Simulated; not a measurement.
# TiCuSn: one candidate of a structure search

Aim: relax a trial structure of TiCuSn and see where it ends.

Computed with an electronic-structure code (DFT PBE, scalar-relativistic, plane waves, PAW, unless a step's input says otherwise).

### Step 1. The starting structure

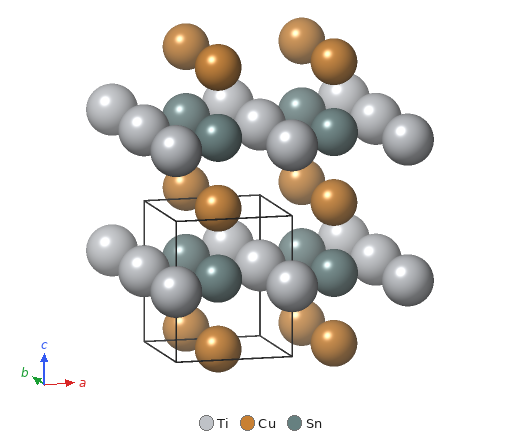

Start, viewed slightly off an axis; titanium light grey, copper orange, tin teal. 2×2×2 cells are drawn. Atoms on the faces are drawn again on the opposite ones.

As a file:

```cif
data_structure
_symmetry_space_group_name_H-M 'P4/mmm'
_symmetry_Int_Tables_number 123
_cell_length_a 3.8385
_cell_length_b 3.8385
_cell_length_c 4.5708
_cell_angle_alpha 90.000
_cell_angle_beta 90.000
_cell_angle_gamma 90.000
_cell_volume 67.35
loop_
_atom_site_label
_atom_site_type_symbol
_atom_site_symmetry_multiplicity
_atom_site_Wyckoff_symbol
_atom_site_fract_x
_atom_site_fract_y
_atom_site_fract_z
_atom_site_occupancy
Ti1 Ti 1 b 0.00000 0.00000 0.50000 1
Cu1 Cu 1 c 0.50000 0.50000 0.00000 1
Sn1 Sn 1 d 0.50000 0.50000 0.50000 1
```

The cell is invented: random cell by space group and Wyckoff sites (P4/mmm, No. 123). The dimensions are guesses.

### Step 2. Probe: one point on a coarse mesh

File input.yaml:

```yaml
crystal:
  lattice:
    - [3.83846297, 0.0, 0.0]
    - [0.0, 3.83846297, 0.0]
    - [0.0, 0.0, 4.5707851]
  atoms:
    - { symbol: Ti, position: [0.0, 0.0, 0.5] }
    - { symbol: Cu, position: [0.5, 0.5, 0.0] }
    - { symbol: Sn, position: [0.5, 0.5, 0.5] }
basis:
  ecutwfc: 420
kpoints:
  mp_grid: { grid: [4, 4, 4] }
hamiltonian:
  xc: pbe
scf:
  occupations: { method: gaussian, width: 0.1 }
  lower_state_search: "off"
output:
  forces: true
  stress: true
  eigenvalues: true
```

Launch:

```
$ dft run input.yaml --threads 1 --pin off --max-ram 2560MiB --backend cpu --events-out ev --progress --plain --runs-dir out
```

The log of the run, shortened:

```text
Warning: RAYON_NUM_THREADS=1 ignored (pool sized by the plan → 1); use --threads N
[...]
Pseudopotentials: kind: paw
Pseudopotential: Ti, paw, valence charge 12, recommended cutoff 420 eV (normal), Ti.paw
Pseudopotential: Cu, paw, valence charge 19, recommended cutoff 420 eV (normal), Cu.paw
Pseudopotential: Sn, paw, valence charge 14, recommended cutoff 420 eV (normal), Sn.paw
Functional definition: PBE
[...]
Crystal: 3 atoms, lattice volume = 67.345 Å³
Basis set: ecut = 420 eV, 1319 PW (Γ), exchange–correlation on 54×54×64 points (8 copies of the dense FFT grid, shifted against one another)
Bands: 27, of which v1, the nominal top of the filled ones, is band 23 counted from 1 (22 counted from 0)
[...]
SCF iter   9: F=-15146.807660 eV  HF=-15146.807660 eV  |F-HF|=1.94e-8  |Δ(HF+E_count)|=   1.86e-8  Δρ=5.05e-6  dr2=3.82e-8  ethr=2.22e-10  ⟨swp⟩=4.8  Hψ=1740  notcnv=0
[...]
SCF converged after 9 iterations
Free energy (F): -15146.807660 eV
[...]
E sigma→0 (E₀):  -15146.798750 eV
Entropy (-TS):   -0.017821 eV (-5.940 meV/atom)
Fermi energy:    9.990245 eV
[...]
--- Forces (eV/Å), atoms counted from 1 ---
  atom   1  Ti     0.00000000     0.00000000     0.00000000
  atom   2  Cu    -0.00000000    -0.00000000    -0.00000000
  atom   3  Sn     0.00000000    -0.00000000    -0.00000000
[...]
--- Stress (GPa, compression-positive) ---
       -0.068597      -0.000000       0.000000
       -0.000000      -0.068597       0.000000
        0.000000       0.000000      20.328795
  P = ⅓ Tr σ = 6.7305 GPa (67.305 kbar)
--- Band table (eV; the first three rows and the last of 18) ---
[... band rows left out ...]
[...]
```

Run time: 3.4 s. Hardware: 1 thread of Intel Xeon Platinum 8259CL at 2.50GHz (Skylake/Cascade Lake), shared host; peak memory 0.43 GiB.

Read-out: pressure 6.7 GPa, largest force 0.00 eV/Å, gap on this mesh none (metal). A cheap, loose relaxation comes first.

(Part 1 of 3 ends here.)
